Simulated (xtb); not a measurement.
**CH4AlBrO2: frequency calculation**

The run: frequency calculation of CH4AlBrO2, SMILES C[O][Al]([OH])[Br]. Method and program: GFN2-xTB (xtb 6.7.1).

The geometry was optimised with GFN2-xTB.

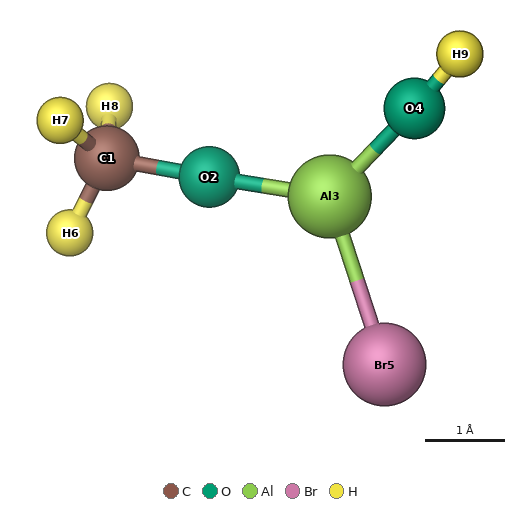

*The structure as given in the input (ball-and-stick view, seen at a tilt; atoms are numbered from 1 in the order of the input). Sticks mark near contacts.*

Bond lengths as drawn: Al–Br 2.24 Å, Al–O 1.63 to 1.64 Å, C–H 1.09 Å, C–O 1.40 Å and H–O 0.94 Å.

Results in brief:

| quantity | value |
| --- | --- |
| outcome | converged |
| electrons treated | 30 |
| total energy | −17.653080 hartree |
| dispersion energy | −0.004623 hartree |
| basis functions | 36 |
| HOMO | −11.50 eV |
| LUMO | −7.41 eV |
| zero-point energy | 0.054763 hartree |
| dipole moment | 5.41 D |
| wavenumbers, lowest and highest | 20i and 3801 cm⁻¹ |
| hardware | 1 thread of Intel Xeon @ 2.50GHz (Skylake/Cascade Lake), 189 GiB of memory available, shared host |
| wall time | 0.9 s |
| peak memory | 0.074 GiB |

Remarks:

Settings noted for this run: method = gfn2-xtb; task = frequencies; x = {"symmetry_threshold": 0.1}; geo = {"prev": "A"}.

The input (start.xyz):
```
9
CH4AlBrO2
C      0.24348    -1.57296    -0.80672
O      0.08111    -0.28268    -0.29378
Al    -0.11493     1.21803     0.33654
O     -0.44121     1.62324     1.88583
Br     0.09011     2.91734    -1.10631
H      0.45520    -1.52046    -1.87717
H      1.07318    -2.07146    -0.30105
H     -0.66895    -2.15207    -0.64958
H     -0.62940     1.79473     2.79514
```

File xtb.inp:
```
$symmetry
   desy=0.1
$end
```

Command:
```bash
xtb start.xyz --hess -I xtb.inp --gfn 2 > xtb.out
```

Output:
```
* xtb version 6.7.1
   ID    Z sym.   atoms
    1    6 C      1
    2    8 O      2, 4
    3   13 Al     3
    4   35 Br     5
    5    1 H      6-9

           -------------------------------------------------
          |                Calculation Setup                |
           -------------------------------------------------

          program call               : xtb start.xyz --hess -I xtb.inp --gfn 2
          coordinate file            : start.xyz
          omp threads                :                     1

           -------------------------------------------------
          |                 G F N 2 - x T B                 |
           -------------------------------------------------

      * Hamiltonian:
        H0-scaling (s, p, d)           1.850000    2.230000    2.230000
        zeta-weighting                 0.500000
      * Dispersion:
        s8                             2.700000
        a1                             0.520000
        a2                             5.000000
        s9                             5.000000
      * Repulsion:
        kExp                           1.500000    1.000000
        rExp                           1.000000
      * Coulomb:
        alpha                          2.000000
        third order                    shell-resolved
        anisotropic                    true
        a3                             3.000000
        a5                             4.000000
        cn-shift                       1.200000
        cn-exp                         4.000000
        max-rad                        5.000000

          ...................................................
          :                      SETUP                      :
          :.................................................:
          :  # basis functions                  36          :
          :  # atomic orbitals                  34          :
          :  # shells                           16          :
          :  # electrons                        30          :
          :  max. iterations                   250          :
          :  Hamiltonian                  GFN2-xTB          :
          :  restarted?                      false          :
          :  GBSA solvation                  false          :
          :  PC potential                    false          :
          :  electronic temp.          300.0000000     K    :
          :  accuracy                    1.0000000          :
          :  -> integral cutoff          0.2500000E+02      :
          :  -> integral neglect         0.1000000E-07      :
          :  -> SCF convergence          0.1000000E-05 Eh   :
          :  -> wf. convergence          0.1000000E-03 e    :
          :  Broyden damping             0.4000000          :
          :  net charge                          0          :
          :  unpaired electrons                  0          :
          ...................................................

 iter      E             dE          RMSdq      gap      omega  full diag
   1    -17.7124421 -0.177124E+02  0.147E+01    4.85       0.0  T
   2    -17.7660677 -0.536257E-01  0.804E+00    4.11       1.0  T
   3    -17.7735536 -0.748582E-02  0.315E+00    4.00       1.0  T
   4    -17.7783754 -0.482183E-02  0.129E+00    3.96       1.0  T
   5    -17.7792196 -0.844173E-03  0.772E-01    4.20       1.0  T
   6    -17.7795597 -0.340122E-03  0.692E-01    3.99       1.0  T
   7    -17.7802797 -0.720040E-03  0.396E-01    4.08       1.0  T
   8    -17.7803990 -0.119313E-03  0.219E-01    4.10       1.0  T
   9    -17.7803378  0.612262E-04  0.180E-01    4.04       1.0  T
  10    -17.7804421 -0.104316E-03  0.296E-02    4.09       1.1  T
  11    -17.7804328  0.930836E-05  0.430E-02    4.11       1.0  T
  12    -17.7804431 -0.102798E-04  0.653E-03    4.09       5.1  T
  13    -17.7804434 -0.292995E-06  0.283E-03    4.09      11.8  T
  14    -17.7804434 -0.109102E-07  0.558E-04    4.09      59.8  T
  15    -17.7804434  0.155467E-10  0.375E-04    4.09      88.9  T

   *** convergence criteria satisfied after 15 iterations ***

         #    Occupation            Energy/Eh            Energy/eV
      -------------------------------------------------------------
         1        2.0000           -0.8312864             -22.6205
       ...           ...                  ...                  ...
         9        2.0000           -0.4895964             -13.3226
        10        2.0000           -0.4893274             -13.3153
        11        2.0000           -0.4557048             -12.4004
        12        2.0000           -0.4434370             -12.0665
        13        2.0000           -0.4421988             -12.0328
        14        2.0000           -0.4304396             -11.7129
        15        2.0000           -0.4226339             -11.5005 (HOMO)
        16                         -0.2722533              -7.4084 (LUMO)
        17                         -0.1200641              -3.2671
        18                         -0.0460902              -1.2542
        19                         -0.0290603              -0.7908
        20                         -0.0111571              -0.3036
       ...                                ...                  ...
        34                          1.7098847              46.5283
      -------------------------------------------------------------
                  HL-Gap            0.1503805 Eh            4.0921 eV
             Fermi-level           -0.3474436 Eh           -9.4544 eV

 SCC (total)                   0 d,  0 h,  0 min,  0.024 sec
 SCC setup                      ...        0 min,  0.000 sec (  0.877%)
 Dispersion                     ...        0 min,  0.000 sec (  0.352%)
 classical contributions        ...        0 min,  0.000 sec (  0.121%)
 integral evaluation            ...        0 min,  0.004 sec ( 14.653%)
 iterations                     ...        0 min,  0.014 sec ( 56.648%)
 molecular gradient             ...        0 min,  0.006 sec ( 26.228%)
 printout                       ...        0 min,  0.000 sec (  0.992%)

         :::::::::::::::::::::::::::::::::::::::::::::::::::::
         ::                     SUMMARY                     ::
         :::::::::::::::::::::::::::::::::::::::::::::::::::::
         :: total energy             -17.653079754737 Eh    ::
         :: gradient norm              0.000042290495 Eh/a0 ::
         :: HOMO-LUMO gap              4.092063029034 eV    ::
         ::.................................................::
         :: SCC energy               -17.780435742470 Eh    ::
         :: -> isotropic ES            0.090325997591 Eh    ::
         :: -> anisotropic ES         -0.002262550051 Eh    ::
         :: -> anisotropic XC         -0.019154584789 Eh    ::
         :: -> dispersion             -0.004622953383 Eh    ::
         :: repulsion energy           0.127355987733 Eh    ::
         :: add. restraining           0.000000000000 Eh    ::
         :: total charge               0.000000000000 e     ::
         :::::::::::::::::::::::::::::::::::::::::::::::::::::

           -------------------------------------------------
          |                Numerical Hessian                |
           -------------------------------------------------
step length          :   0.00500
SCC accuracy         :   0.30000
Hessian scale factor :   1.00000
frozen atoms in %    :   0.00000    0
RMS gradient         :   0.00004
estimated CPU  time      0.01 min

writing file <hessian>.

 projected vibrational frequencies (cm⁻¹)
eigval :       -0.00    -0.00    -0.00     0.00     0.00     0.00
eigval :      -20.16    80.57   117.34   143.02   166.18   259.31
eigval :      265.51   406.80   410.30   669.88   930.65  1138.30
eigval :     1140.56  1232.80  1420.27  1476.00  1477.71  2962.71
eigval :     2964.66  2974.38  3801.31
           -------------------------------------------------
          |                Property Printout                |
           -------------------------------------------------

    * Orbital Energies and Occupations

         #    Occupation            Energy/Eh            Energy/eV
      -------------------------------------------------------------
         1        2.0000           -0.8312864             -22.6205
       ...           ...                  ...                  ...
         3        2.0000           -0.6896552             -18.7665
         4        2.0000           -0.6342780             -17.2596
         5        2.0000           -0.5913321             -16.0910
         6        2.0000           -0.5472844             -14.8924
         7        2.0000           -0.5415301             -14.7358
         8        2.0000           -0.5410767             -14.7234
         9        2.0000           -0.4895971             -13.3226
        10        2.0000           -0.4893280             -13.3153
        11        2.0000           -0.4557058             -12.4004
        12        2.0000           -0.4434371             -12.0665
        13        2.0000           -0.4421988             -12.0328
        14        2.0000           -0.4304396             -11.7129
        15        2.0000           -0.4226336             -11.5004 (HOMO)
        16                         -0.2722577              -7.4085 (LUMO)
        17                         -0.1200674              -3.2672
        18                         -0.0460918              -1.2542
        19                         -0.0290631              -0.7908
        20                         -0.0111592              -0.3037
        21                          0.0067888               0.1847
        22                          0.0275850               0.7506
        23                          0.0541704               1.4741
        24                          0.0912741               2.4837
        25                          0.0918000               2.4980
        26                          0.1320641               3.5936
       ...                                ...                  ...
        34                          1.7098814              46.5282
      -------------------------------------------------------------
                  HL-Gap            0.1503759 Eh            4.0919 eV
             Fermi-level           -0.3474457 Eh           -9.4545 eV

     #   Z          covCN         q      C6AA      α(0)
     1   6 C        3.634     0.049    20.124     6.456
     2   8 O        1.586    -0.346    19.871     6.016
     3  13 Al       2.274     0.447   111.798    23.006
     4   8 O        1.542    -0.465    22.234     6.361
     5  35 Br       0.793    -0.145   188.642    22.144
     6   1 H        0.924     0.049     2.327     2.386
     7   1 H        0.924     0.044     2.394     2.419
     8   1 H        0.924     0.044     2.394     2.419
     9   1 H        0.807     0.322     0.658     1.274

 Mol. C6AA /au·bohr⁶  :       1826.786374
 Mol. C8AA /au·bohr⁸  :      85338.511103
 Mol. α(0) /au        :         72.480831

Wiberg/Mayer (AO) data.
largest (>0.10) Wiberg bond orders for each atom

 ---------------------------------------------------------------------------
     #   Z sym  total        # sym  WBO       # sym  WBO       # sym  WBO
 ---------------------------------------------------------------------------
     1   6 C    3.943 --     7 H    0.981     8 H    0.981     6 H    0.980
                             2 O    0.964
     2   8 O    2.389 --     3 Al   1.324     1 C    0.964
     3  13 Al   3.981 --     4 O    1.365     2 O    1.324     5 Br   1.223
     4   8 O    2.300 --     3 Al   1.365     9 H    0.855
     5  35 Br   1.345 --     3 Al   1.223
     6   1 H    0.997 --     1 C    0.980
     7   1 H    0.998 --     1 C    0.981
     8   1 H    0.998 --     1 C    0.981
     9   1 H    0.896 --     4 O    0.855
 ---------------------------------------------------------------------------

Topologies differ in total number of bonds
Writing topology from bond orders to xtbtopo.mol

molecular dipole:
                 x           y           z       tot (Debye)
 q only:       -0.071      -0.562       0.494
   full:       -0.204      -1.582       1.407       5.405
Molecule has the following symmetry elements: (sigma)
It seems to be the Cs point group
molecular quadrupole (traceless):
                xx          xy          yy          xz          yz          zz
 q only:       -0.951      -1.132      -2.448      -1.186       5.936       3.399
  q+dip:        5.630      -2.288     -12.843      -1.083      15.693       7.214
   full:        7.860      -2.132     -13.437      -0.281      15.625       5.577

           -------------------------------------------------
          |               Frequency Printout                |
           -------------------------------------------------
 projected vibrational frequencies (cm⁻¹)
eigval :       -0.00    -0.00    -0.00     0.00     0.00     0.00
eigval :      -20.16    80.57   117.34   143.02   166.18   259.31
eigval :      265.51   406.80   410.30   669.88   930.65  1138.30
eigval :     1140.56  1232.80  1420.27  1476.00  1477.71  2962.71
eigval :     2964.66  2974.38  3801.31
 reduced masses (amu)
   1: 29.44   2: 36.57   3: 66.33   4: 25.31   5: 49.65   6: 33.53   7:  1.53   8: 17.52
   9: 25.32  10: 15.78  11: 25.21  12: 21.25  13:  2.35  14:  3.03  15: 35.46  16: 21.10
  17: 20.03  18:  3.49  19:  3.62  20: 15.45  21:  2.61  22:  1.57  23:  1.57  24:  1.95
  25:  1.96  26:  1.20  27:  1.94
 IR intensities (km·mol⁻¹)
   1:  0.29   2:  1.94   3:  1.17   4:  1.93   5:  0.03   6:  1.36   7:  0.09   8:  0.16
   9: 19.48  10:  0.06  11: 33.49  12: 42.10  13: 90.40  14:122.47  15:  9.39  16: 55.96
  17:113.11  18:  0.14  19:  0.19  20:298.46  21:  1.51  22:  3.02  23:  3.42  24: 29.82
  25: 29.68  26: 39.58  27: 55.03
 Raman intensities (Ä⁴*amu⁻¹)
   1:  0.00   2:  0.00   3:  0.00   4:  0.00   5:  0.00   6:  0.00   7:  0.00   8:  0.00
   9:  0.00  10:  0.00  11:  0.00  12:  0.00  13:  0.00  14:  0.00  15:  0.00  16:  0.00
  17:  0.00  18:  0.00  19:  0.00  20:  0.00  21:  0.00  22:  0.00  23:  0.00  24:  0.00
  25:  0.00  26:  0.00  27:  0.00
 output can be read by thermo (or use thermo option).
 writing <g98.out> molden fake output.
 recommended (thermochemical) frequency scaling factor: 1.0
           -------------------------------------------------
          |             Thermodynamic Functions             |
           -------------------------------------------------

cs  symmetry found (for desy threshold:  0.10E+00) used in thermo

          ...................................................
          :                      SETUP                      :
          :.................................................:
          :  # frequencies                          20      :
          :  # imaginary freq.                       1      :
          :  linear?                             false      :
          :  only rotor calc.                    false      :
          :  symmetry                               cs      :
          :  rotational number                       1      :
          :  scaling factor                  1.0000000      :
          :  rotor cutoff                   50.0000000 cm⁻¹ :
          :  imag. cutoff                  -20.0000000 cm⁻¹ :
          :.................................................:

    mode    ω/cm⁻¹     T·S(HO)/kcal·mol⁻¹    T·S(FR)/kcal·mol⁻¹   T·S(vib)
   ------------------------------------------------------------------------
       1     80.57    -1.15594 ( 87.08%)    -0.91505 ( 12.92%)    -1.12482
       2    117.34    -0.93729 ( 96.81%)    -0.80371 (  3.19%)    -0.93303
       3    143.02    -0.82382 ( 98.53%)    -0.74511 (  1.47%)    -0.82266
       4    166.18    -0.73887 ( 99.19%)    -0.70065 (  0.81%)    -0.73856
       5    259.31    -0.49684 ( 99.86%)    -0.56888 (  0.14%)    -0.49694
       6    265.51    -0.48458 ( 99.87%)    -0.56189 (  0.13%)    -0.48468
   ------------------------------------------------------------------------

   temp. (K)  partition function   enthalpy   heat capacity  entropy
                                   cal/mol     cal/K/mol   cal/K/mol   J/K/mol
 298.15  VIB   72.9                 2845.857     16.190     17.947
         ROT  0.400E+06              888.752      2.981     28.616
         INT  0.292E+08             3734.609     19.171     46.563
         TR   0.187E+28             1481.254      4.968     41.004
         TOT                        5215.8632    24.1392    87.5678   366.3836

       T/K    H(0)-H(T)+PV         H(T)/Eh          T*S/Eh         G(T)/Eh
   ------------------------------------------------------------------------
    298.15    0.831201E-02    0.630752E-01    0.416063E-01    0.214689E-01
   ------------------------------------------------------------------------

         :::::::::::::::::::::::::::::::::::::::::::::::::::::
         ::                  THERMODYNAMIC                  ::
         :::::::::::::::::::::::::::::::::::::::::::::::::::::
         :: total free energy         -17.631610834108 Eh   ::
         ::.................................................::
         :: total energy              -17.653079755464 Eh   ::
         :: zero point energy           0.054763194823 Eh   ::
         :: G(RRHO) w/o ZPVE           -0.033294273467 Eh   ::
         :: G(RRHO) contrib.            0.021468921356 Eh   ::
         :::::::::::::::::::::::::::::::::::::::::::::::::::::
imag cut-off (cm-1) :    5.00
 found            1  significant imaginary frequency
 writing imag mode distorted coords to xtbhess.xyz
 for further optimization.

           -------------------------------------------------
          | TOTAL ENERGY              -17.653079755464 Eh   |
          | TOTAL ENTHALPY            -17.590004553579 Eh   |
          | TOTAL FREE ENERGY         -17.631610834108 Eh   |
          | GRADIENT NORM               0.000042923543 Eh/α |
          | HOMO-LUMO GAP               4.091937432670 eV   |
           -------------------------------------------------

------------------------------------------------------------------------
------------------------------------------------------------------------
 total:
 *  cpu-time:     0 d,  0 h,  0 min,  0.809 sec
 * ratio c/w:     0.987 speedup
 SCF:
 *  cpu-time:     0 d,  0 h,  0 min,  0.025 sec
 * ratio c/w:     1.000 speedup
 analytical hessian:
 *  cpu-time:     0 d,  0 h,  0 min,  0.751 sec
 * ratio c/w:     0.997 speedup
```

Standard error:
```
normal termination of xtb
```

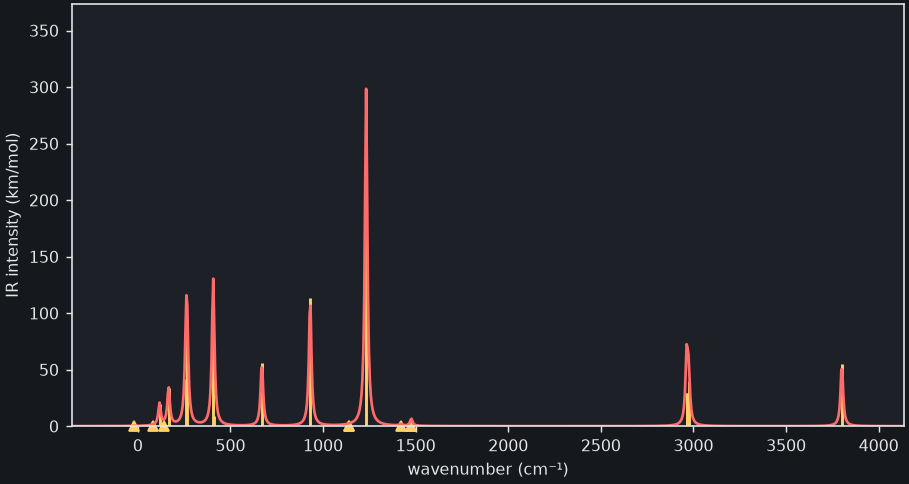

*Harmonic infrared spectrum, unscaled: sticks (degenerate modes added up, dark ones marked on the axis) with a Lorentzian envelope of 16 cm⁻¹ full width, scaled to the tallest stick; imaginary modes are drawn at negative wavenumbers.*

21 modes from 20i to 3801 cm⁻¹, 1 imaginary beyond 8i (20i cm⁻¹): not a clean minimum; so soft a mode can be a shallow saddle, an incomplete relaxation or noise of the force constants. The strongest line is at 1233 cm⁻¹ (298 km/mol).
